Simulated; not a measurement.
# Calculations on C2H7AsS

### Relaxation

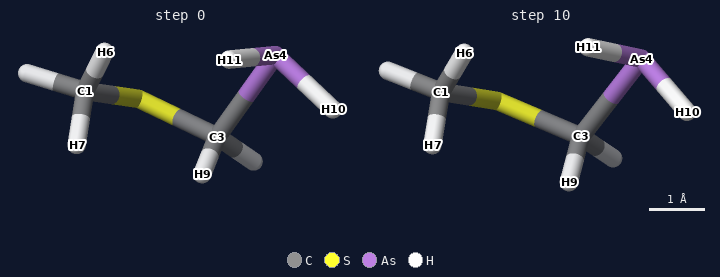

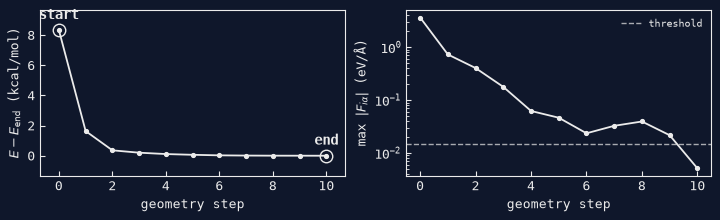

First and last geometry of a relaxation of C2H7AsS, with the history of the run. The picture is a stick view, seen from a free direction.

The run was meant to prepare an end point of a later path (inversion) calculation, from a guessed geometry; whether the relaxed structure still is that end point isn't judged here.

Theory: RKS PBE-D4/def2-SVP. Set-up: no spin polarisation; force threshold 0.015 eV/Å; at most 40 steps.

**Read the history and describe the run.**

It converged. The energy falls by 8.33 kcal/mol in 10 geometry steps. Largest force component: 3.7 eV/Å at the start, 0.0051 eV/Å at the end. The atom that moves furthest after the best rigid fit is an H atom (0.31 Å). By element the largest moves are H 0.31 Å, As 0.13 Å, C 0.11 Å, S 0.07 Å. Among the contacts that change: As–H 1.649 → 1.543 Å, C–H 1.052 → 1.109 Å, C–S 1.768 → 1.818 Å, C–H 1.151 → 1.107 Å. Bond angles that change, for instance: C–S–C 94.3° → 100.7°, H–C–H 103.4° → 108.7°, H–C–H 113.0° → 108.0°.

### Relaxation

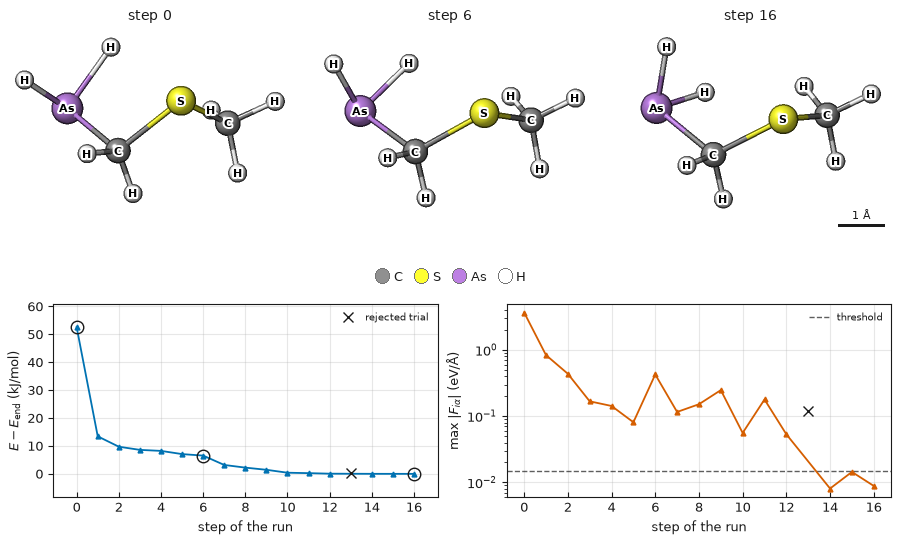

Frames of a relaxation of C₂H₇AsS, marked on the history of the run. Style: ball-and-stick. Shown at a tilt.

The run was meant to prepare an end point of a later path (inversion) calculation, from a guessed geometry; whether the relaxed structure still is that end point isn't judged here.

All numbers below come from RKS PBE-D4/def2-SVP. Settings: no spin polarisation; force threshold 0.015 eV/Å; at most 40 steps.

Describe the path.

Answer. Over 15 accepted moves (16 points after the start) the energy falls by 52.6 kJ/mol. Largest force component: 3.7 eV/Å at the start, 0.0089 eV/Å at the end. The line search rejected the trial step at point 13 of the run, counted from 0. The largest move after the best rigid fit is that of an H atom, 1.32 Å. By element the largest moves are H 1.32 Å, S 0.48 Å, As 0.38 Å, C 0.19 Å. Some distances before and after: As–H 1.649 → 1.542 Å, C–H 1.052 → 1.111 Å, C–S 1.768 → 1.815 Å, C–H 1.151 → 1.107 Å. Bond angles that change, for instance: S–C–As 108.8° → 119.9°, C–S–C 94.3° → 101.0°, H–C–H 113.0° → 106.8°. Among other motions, groups turn about As–C by about 55°. Cost: 37 s on 2 threads of Arm Neoverse V2, on a shared host, peak memory 0.16 GiB. From step 0 to 6: an H atom moves most (0.61 Å), energy −46.0 kJ/mol. From step 6 to 16: an H atom moves most (0.81 Å), energy −6.55 kJ/mol.

| step | E − E(0), kJ/mol | largest force component, eV/Å | note |
| --- | --- | --- | --- |
| 0 | 0.00 | 3.6690 |  |
| 1 | -39.12 | 0.8358 |  |
| 2 | -42.85 | 0.4365 |  |
| 3 | -43.98 | 0.1675 |  |
| 4 | -44.34 | 0.1425 |  |
| 5 | -45.49 | 0.0810 |  |
| 6 | -46.03 | 0.4259 |  |
| 7 | -49.39 | 0.1157 |  |
| 8 | -50.34 | 0.1514 |  |
| 9 | -51.12 | 0.2472 |  |
| 10 | -52.17 | 0.0558 |  |
| 11 | -52.32 | 0.1785 |  |
| 12 | -52.51 | 0.0532 |  |
| 13 | -52.42 | 0.1185 | rejected |
| 14 | -52.56 | 0.0081 |  |
| 15 | -52.57 | 0.0144 |  |
| 16 | -52.58 | 0.0089 |  |

### Path

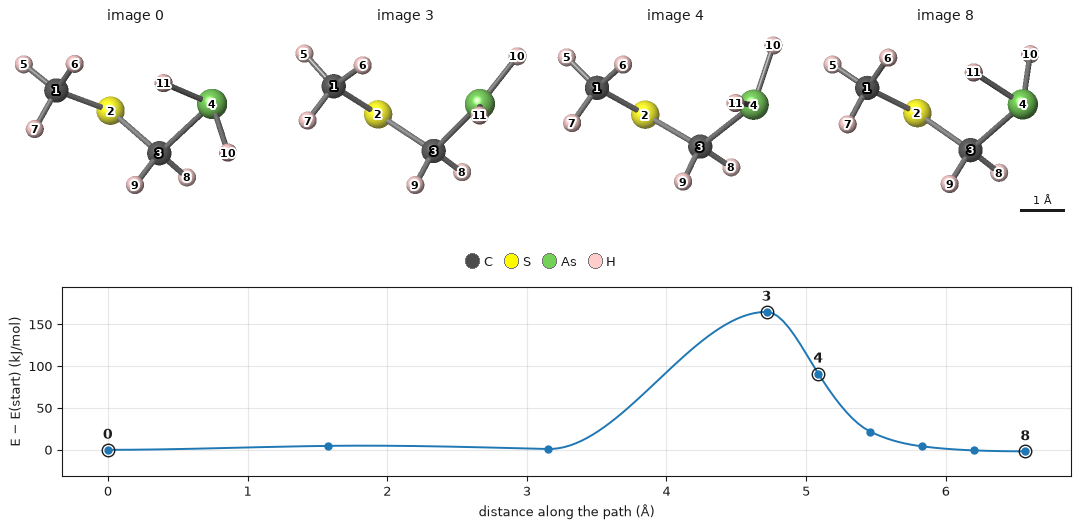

A nudged-elastic-band calculation for C2H7AsS. Images are numbered from 0 (start) to 8 (end). A ball-and-stick model, seen from a free direction.

Level of theory: RKS PBE-D4/def2-SVP. Run with 7 movable images; climbing image; force threshold 0.05 eV/Å; iteration limit 60; starting path through a guess of the saddle point.

### Describe the mechanism and the energy profile.

The path has more than one stage, and so few images may leave a stage unresolved. No bond forms or breaks between the ends. Among the angles between lasting bonds that change up to the highest image: H10–As4–H11 90.2° → 117.7°, C3–As4–H11 94.3° → 121.0°. Forward barrier 165.1 kJ/mol, backward barrier 166.9 kJ/mol, with image 3 at the top; the reaction energy is −1.8 kJ/mol. The band converged in 35 iterations. The largest component of the band force went from 40 to 0.045 eV/Å. The climbing image converged on the top of the path. Its vibrational analysis gives one imaginary mode (911i cm⁻¹), as a transition state must have.
